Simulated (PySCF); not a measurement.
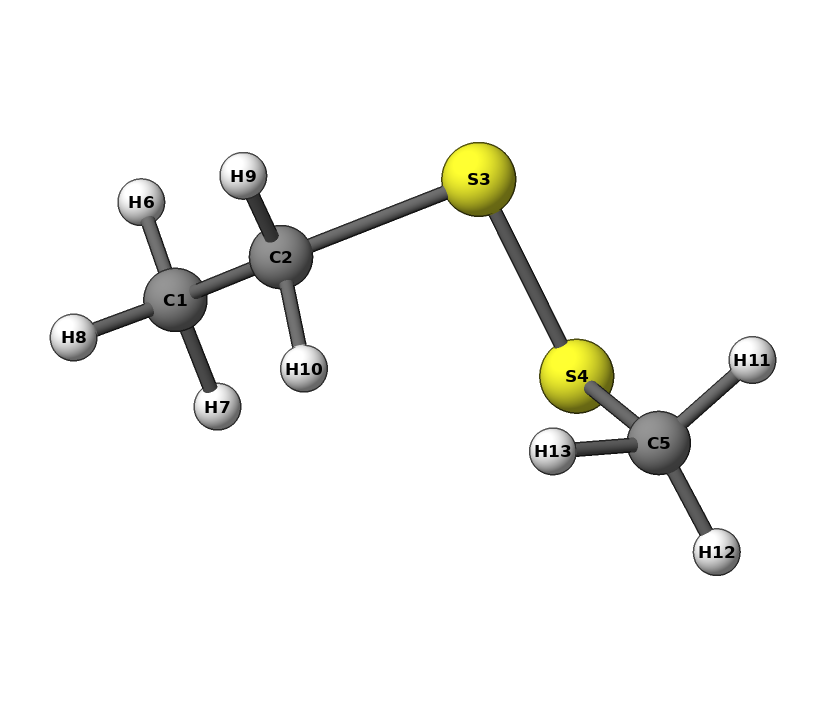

The questions are on isotropic NMR shieldings of the H atoms. Geometry: a distorted geometry made from a computed GFN2-xTB structure, not a minimum. Properties computed with GIAO PBE0/pcSseg-1 NMR shielding, non-relativistic, gas phase (PySCF 2.14.0).

Give the isotropic NMR shieldings of the H atoms atom by atom.

| atom | σ (ppm) |
| --- | --- |
| H6 | 30.84 |
| H7 | 27.78 |
| H8 | 30.33 |
| H9 | 28.05 |
| H10 | 28.40 |
| H11 | 27.90 |
| H12 | 29.46 |
| H13 | 27.32 |

Time and hardware: the PBE0/pcSseg-1 NMR shielding run behind this (13 atoms in its input) took 14 s of wall time on one thread of Arm Neoverse V1, with a peak memory of 0.69 GiB. The host was shared with other jobs, which can slow a run.
